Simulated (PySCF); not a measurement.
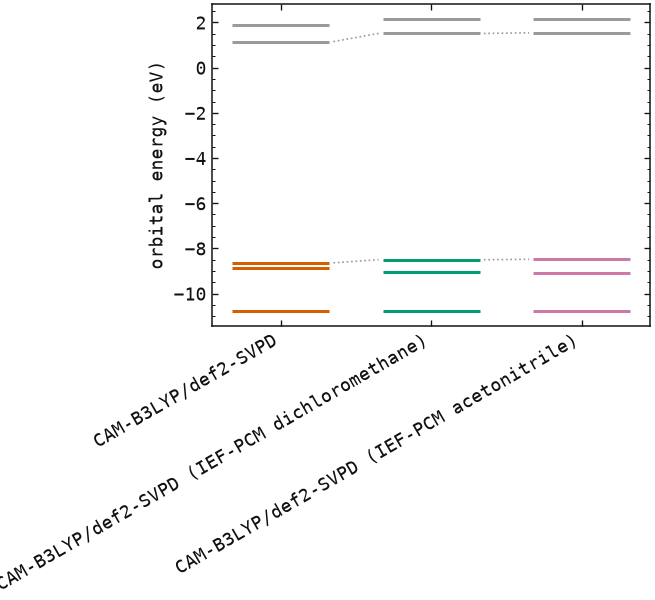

Frontier orbital energies of C₃H₉NO (3-amino-1-propanol), SMILES NCCCO at one geometry, PySCF, at a PBE0-D3(BJ)/def2-SVP geometry (no frequency check). Empty levels are grey, levels within 0.1 eV stand side by side; all columns show the same few orbitals around the gap. Dotted lines join the HOMOs and the LUMOs.

### How do the frontier levels move from column to column?

The separation grows from 9.79 eV (CAM-B3LYP/def2-SVPD) to 10.02 eV (CAM-B3LYP/def2-SVPD (IEF-PCM acetonitrile)).

| level | HOMO (eV) | LUMO (eV) | separation (eV) |
| --- | --- | --- | --- |
| CAM-B3LYP/def2-SVPD | −8.64 | 1.15 | 9.79 |
| CAM-B3LYP/def2-SVPD (IEF-PCM dichloromethane) | −8.50 | 1.51 | 10.02 |
| CAM-B3LYP/def2-SVPD (IEF-PCM acetonitrile) | −8.48 | 1.54 | 10.02 |

Caveats, for all or some of the runs: empty levels above zero depend strongly on the basis; one conformer of a flexible molecule.

Run times: 3 timed runs behind this (TDDFT CAM-B3LYP/def2-SVPD; inputs of 14 atoms) took 32 to 40 s of wall time each, on one thread (processor not recorded).
